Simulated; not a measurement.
# GaN: a failed or faulty run and its cure

System: GaN (slab, 2 atoms in the cell).
Method of the first run: DFT, PBE, dispersion d3bj, plane waves, PAW, PAW set soft_1.

Text and figures count atoms from 1; the logs count them from 0 in places.

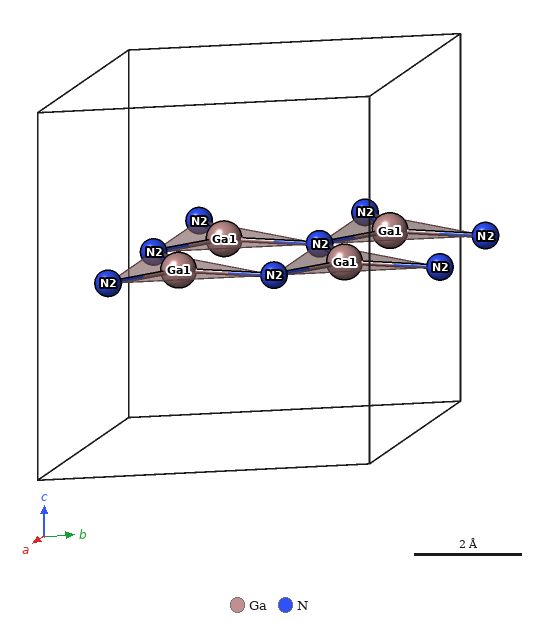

Figure 1. The structure (polyhedral view of the 2 × 2 repeat of the cell, with the vacuum cut short, seen slightly off an axis; polyhedra are completed across the faces of the cell; atoms are numbered from 1 in the order of the input). An atom can appear more than once, as a periodic image.

### Input, the first run
```yaml
crystal:
  lattice:
    - [3.2065728721, 0.0, 0.0]
    - [-1.603286436, 2.7769735663, 0.0]
    - [0.0, 0.0, 15.5]
  atoms:
    - { symbol: Ga, position: [0.3333333333, 0.6666666667, 0.2580645161] }
    - { symbol: "N", position: [0.6666666667, 0.3333333333, 0.2580645161] }
basis:
  ecutwfc: 420
kpoints:
  mp_grid: { grid: [9, 9, 1] }
hamiltonian:
  xc: pbe
  pseudopotentials: { kind: paw, paw: { folder: soft_1 } }
  dispersion: d3bj
scf:
  occupations: { method: gaussian, width: 0.05 }
  mixing_beta: 0.3
  max_iter: 50
output:
  forces: true
  eigenvalues: true
efield:
  axis: 3
  dipole_correction: true
  ramp_width: 0.04
```

Command:
```bash
dft run input.yaml --threads 1 --pin off --max-ram 3072MiB --backend cpu --events-out ev --progress --plain --runs-dir out
```

Hardware: 1 thread of Arm Neoverse V1, 24 GiB of memory available, shared host.

### Output (the first run)
```
Error: YAML parse error: error: line 19 column 3: unknown field `mixing_beta`, expected one of max_iter, algorithm, n_extra_bands, self_checks, convergence, lower_state_search, omitted_lower_state_checks, lower_solution_reach, mixing, occupations, eigensolver, initial_density, exx
  --> <input>:19:3
   |
17 | scf:
18 |   occupations: { method: gaussian, width: 0.05 }
19 |   mixing_beta: 0.3
   |   ^ unknown field `mixing_beta`, expected one of max_iter, algorithm, n_extra_bands, self_checks, convergence, lower_state_search, omitted_lower_state_checks, lower_solution_reach, mixing, occupations, eigensolver, initial_density, exx
20 |   max_iter: 50
21 | output:
   |
```

### What should be changed in this input?

The input was spoiled on purpose: a keyword of another program (`scf.mixing_beta`). The program refused the input: “YAML parse error: error: line 19 column 3: unknown field `mixing_beta`, expected one of max_iter, algorithm, n_extra_bands, self_checks, convergence, lower_state_search, omitted_lower_state_checks, lower_solution_reach, mixing, occupations, eigensolver, initial_density, exx --> <input>:19:3 | 17 | scf: 18 | …”

A run of the same system that converges differs from this input as follows (lines with − go, lines with + come):
```diff
-  mixing_beta: 0.3
-  max_iter: 50
```

### Output, shortened to warnings, some set-up lines, iterations and results (the second run)
```
Basis set: ecut = 420 eV, 2763 PW (Γ), exchange–correlation on 48×48×216 points (8 copies of the dense FFT grid, shifted against one another)
Symmetry: 6 space group operations
k-points: 12 of 81 (time reversal used)
Initial density: superposition of atomic densities (neutral atoms: chi_scale 0, normalization atom)
[...]
SCF iter   1: F=—  HF=-4170.216287 eV  |F-HF|=—  |Δ(HF+E_count)|=         —  Δρ=7.56e-2  dr2=1.02e1  ethr=3.10e-3  p=-0.000 e·Å  D=-5.00e-6 V/Å  ΔV_dip=0.00 eV  …
SCF iter   2: F=—  HF=-4168.415966 eV  |F-HF|=—  |Δ(HF+E_count)|=    1.80e0  Δρ=5.79e-2  dr2=4.03e0  ethr=3.10e-3  p=0.000 e·Å  D=1.06e-5 V/Å  ΔV_dip=-0.00 eV  …
SCF iter   3: F=—  HF=-4167.401880 eV  |F-HF|=—  |Δ(HF+E_count)|=    1.01e0  Δρ=1.19e-2  dr2=1.17e-1  ethr=3.10e-3  p=-0.000 e·Å  D=-5.26e-6 V/Å  ΔV_dip=0.00 eV  …
SCF iter   4: F=—  HF=-4167.403894 eV  |F-HF|=—  |Δ(HF+E_count)|=   2.01e-3  Δρ=4.61e-3  dr2=2.70e-2  ethr=6.47e-4  p=-0.000 e·Å  D=-2.71e-6 V/Å  ΔV_dip=0.00 eV  …
SCF iter   5: F=—  HF=-4167.390660 eV  |F-HF|=—  |Δ(HF+E_count)|=   1.32e-2  Δρ=1.64e-3  dr2=4.85e-3  ethr=1.50e-4  p=-0.000 e·Å  D=-7.65e-6 V/Å  ΔV_dip=0.00 eV  …
SCF iter   6: F=—  HF=-4167.389397 eV  |F-HF|=—  |Δ(HF+E_count)|=   1.26e-3  Δρ=8.20e-4  dr2=9.92e-4  ethr=2.69e-5  p=-0.000 e·Å  D=-3.87e-6 V/Å  ΔV_dip=0.00 eV  …
SCF iter   7: F=—  HF=-4167.389077 eV  |F-HF|=—  |Δ(HF+E_count)|=   3.20e-4  Δρ=3.18e-5  dr2=8.87e-7  ethr=5.51e-6  p=-0.000 e·Å  D=-4.91e-6 V/Å  ΔV_dip=0.00 eV  …
SCF iter   8: F=—  HF=-4167.389067 eV  |F-HF|=—  |Δ(HF+E_count)|=   9.33e-6  Δρ=6.35e-6  dr2=4.85e-8  ethr=5.56e-10  p=-0.000 e·Å  D=-5.69e-7 V/Å  ΔV_dip=0.00 eV  …
SCF iter   9: F=-4167.389067 eV  HF=-4167.389067 eV  |F-HF|=1.02e-8  |Δ(HF+E_count)|=   1.07e-8  Δρ=2.39e-6  dr2=1.30e-8  ethr=2.69e-10  p=-0.000 e·Å  D=-1.52e-5 V/Å  …
SCF 1 converged in 9 iterations: F = -4167.389067 eV  dr2 = 1.30e-8
SCF converged after 9 iterations
Free energy (F): -4167.389067 eV
Harris-Foulkes:  -4167.389067 eV  (|F-HF|=1.02e-8)
Internal energy: -4167.389067 eV  (E = F + TS)
E sigma→0 (E₀):  -4167.389067 eV
Fermi energy:    -1.780028 eV
Dipole field:    D = 0.000023 V/Å  (p = 0.000018 e·Å, saw-weighted, corrected)
Work function:   Φ+ = 4.1983 eV   Φ− = 4.1986 eV
Levels:          The Fermi level and band energies are counted from a zero that moves with the ramp; work functions are not
--- Per-component energies (eV) ---
  E_band       = -225.692427
  E_kinetic    = 238.438024
  E_local      = -8298.792954  (includes V_loc(G=0)·N_el)
  E_nonlocal   = -55.978770
  E_hartree    = 4226.010229
  E_xc         = -121.273717
  E_vxc        = -129.314684  (∫ρ·V_xc dr)
  E_paw        = -2122.313335  (= ΣΔE_a)
  E_vpaw       = -432.068221  (= ΣTr[D̂ρ^β])
  E_aug_tail   = 0.000674  (compensation charges beyond the density's cutoff)
  E_efield     = 0.000000  (sawtooth field / dipole correction)
  E_vefield    = 0.000000  (∫n·V_field dr)
  E_ewald      = 1966.698372
  E_disp       = -0.177591  (pairwise vdW)
  E_smearing   = -0.000000  (= −TS)
  E_closure    = -0.000000  (closes the sum)
  Σ components = -4167.389067   (vs F -4167.389067, Δ=0.00e0)
--- Forces (eV/Å), atoms counted from 1 ---
  atom   1  Ga    -0.00000000     0.00000000     0.00001231
  atom   2  N      0.00000000     0.00000000    -0.00008106
  max |Σ_I F_I| component: 6.87e-5 eV/Å
```

### The two runs side by side

| quantity | the first run | the second run |
| --- | --- | --- |
| outcome | refused | converged |
| free energy per atom (eV) | – | −2083.6945 |
| gap on the mesh (eV) | – | 2.19 |
| work function (eV) | – | 4.20 |
| largest force (eV/Å) | – | 0.000 |
| SCF iterations | – | 9 |
| irreducible k-points | – | 12 |
| plane waves at Γ | – | 2763 |
